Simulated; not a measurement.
# Lu2Ge3: from a guess to a relaxed structure

Aim: relax a trial structure of Lu2Ge3 and see where it ends.

Program: an electronic-structure code. Level of theory: DFT PBE, scalar-relativistic, plane waves, PAW. These are calculated values, not measurements.

## (1) The system as given

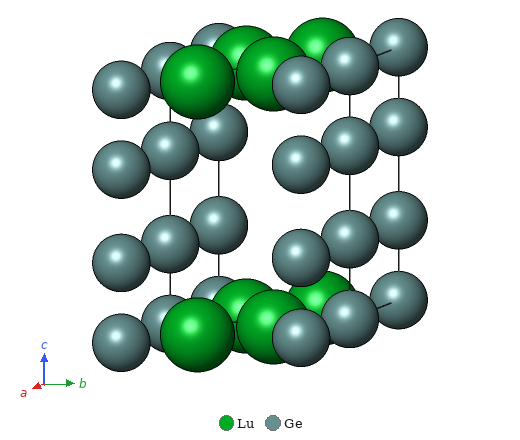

Start, viewed slightly off an axis; lutetium green, germanium teal. 2×1×1 cells are drawn. Atoms on the faces are drawn again on the opposite ones.

Structure file:

```xyz
5
Lattice="4.5096 0.0000 0.0000 -2.2548 3.9054 0.0000 0.0000 0.0000 6.1713" Properties=species:S:1:pos:R:3 pbc="T T T"
Lu    0.0000    2.6036    0.0000
Lu    2.2548    1.3018    0.0000
Ge    0.0000    0.0000    4.2237
Ge    0.0000    0.0000    1.9476
Ge    0.0000    0.0000    0.0000
```

A structure generator made this guess: random cell by space group and Wyckoff sites (P6/mmm, No. 191). The dimensions are guesses.

## (2) The guess as it stands, on a coarse mesh

File input.yaml:

```yaml
crystal:
  lattice:
    - [4.5096173, 0.0, 0.0]
    - [-2.25480865, 3.90544314, 0.0]
    - [0.0, 0.0, 6.17127311]
  atoms:
    - { symbol: Lu, position: [0.33333333, 0.66666667, 0.0] }
    - { symbol: Lu, position: [0.66666667, 0.33333333, 0.0] }
    - { symbol: Ge, position: [0.0, 0.0, 0.68440696] }
    - { symbol: Ge, position: [0.0, 0.0, 0.31559304] }
    - { symbol: Ge, position: [0.0, 0.0, 0.0] }
basis:
  ecutwfc: 420
kpoints:
  mp_grid: { grid: [6, 6, 4] }
hamiltonian:
  xc: pbe
scf:
  occupations: { method: gaussian, width: 0.1 }
  lower_state_search: "off"
output:
  forces: true
  stress: true
  eigenvalues: true
```

Started as:

```
$ dft run input.yaml --threads 1 --pin off --max-ram 2560MiB --backend cpu --events-out ev --progress --plain --runs-dir out
```

The log of the run (excerpt; [...] marks lines left out):

```text
Warning: RAYON_NUM_THREADS=1 ignored (pool sized by the plan → 1); use --threads N
[...]
Pseudopotentials: kind: paw
Pseudopotential: Lu, paw, valence charge 25, recommended cutoff 420 eV (normal), Lu.paw
Pseudopotential: Ge, paw, valence charge 14, recommended cutoff 420 eV (normal), Ge.paw
Functional definition: PBE
[...]
Crystal: 5 atoms, lattice volume = 108.689 Å³
Basis set: ecut = 420 eV, 2127 PW (Γ), exchange–correlation on 64×64×90 points (8 copies of the dense FFT grid, shifted against one another)
Bands: 56, of which v1, the nominal top of the filled ones, is band 46 counted from 1 (45 counted from 0)
Symmetry: 24 space group operations
Space group: P6/mmm (ITA 191), of the structure as read, at distance tolerance 4.8e-5 Å
[...]
SCF converged after 9 iterations
Free energy (F): -42340.927383 eV
[...]
E sigma→0 (E₀):  -42340.914889 eV
Entropy (-TS):   -0.024989 eV (-4.998 meV/atom)
Fermi energy:    12.944176 eV
[...]
--- Forces (eV/Å), atoms counted from 1 ---
  atom   1  Lu    -0.00000000     0.00000000     0.00000000
  atom   2  Lu    -0.00000000    -0.00000000    -0.00000000
  atom   3  Ge    -0.00000000    -0.00000000    -8.18758132
  atom   4  Ge    -0.00000000     0.00000000     8.18758132
  atom   5  Ge    -0.00000000    -0.00000000     0.00000000
[...]
--- Stress (GPa, compression-positive) ---
       24.710919       0.000000       0.000000
        0.000000      24.710919       0.000000
        0.000000       0.000000      66.447523
  P = ⅓ Tr σ = 38.6231 GPa (386.231 kbar)
--- Band table (eV; the first three rows and the last of 21) ---
[...]
```

Run time: 21 s. Hardware: 1 thread of Arm Neoverse N1, shared host; peak memory 0.42 GiB.

The probe gives pressure 38.6 GPa, largest force 8.19 eV/Å, gap on this mesh none (metal). A cheap, loose relaxation comes first.

[end of part 1 of 4]
